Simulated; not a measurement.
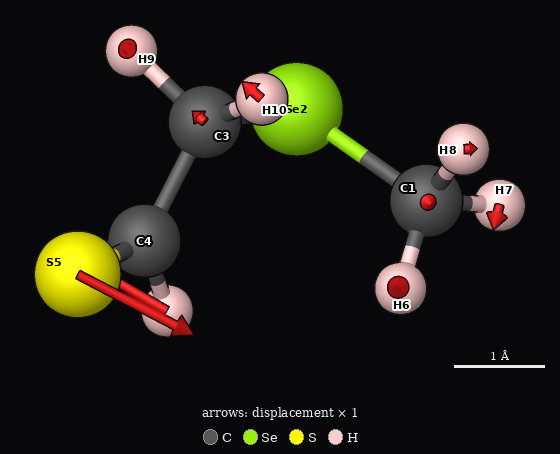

A relaxation of C₃H₆SSe (coarse preliminary run). The starting structure is drawn; red arrows show the displacements, at their true length. The two geometries are superimposed by the best rigid fit.

The picture is a ball-and-stick view, seen at a tilt.

The start comes from a force field.

Level of theory: RKS PBE-D4/def2-SVP. (force threshold 0.03 eV/Å; at most 200 steps)

> What happened in the run?

The energy falls by 1.577 eV in 17 geometry steps. Largest force component: 13 eV/Å at the start, 0.021 eV/Å at the end. The S atom moves most after the best rigid fit: 1.50 Å. Largest moves by element: S 1.50 Å, H 1.15 Å, C 0.21 Å, Se 0.09 Å. Some distances before and after: C–S 1.444 → 1.641 Å, C–H 1.171 → 1.106 Å, C–Se 1.907 → 1.953 Å, C–H 1.145 → 1.109 Å. Bond angles that change, for instance: Se–C–C 110.9° → 103.8°, C–C–H 107.3° → 113.4°, C–Se–C 92.8° → 97.4°. Among other motions, groups turn about C–C by about 80°.

Cost: the run behind this (11 atoms in its input) took 28 s of wall time on 4 threads of Arm Neoverse V1. Launch command: `dft run in.yaml --threads 4 --pin off --events-out ev --progress --plain --max-ram 10444MiB`. The host was shared, so the time is rough. The program was a development build.
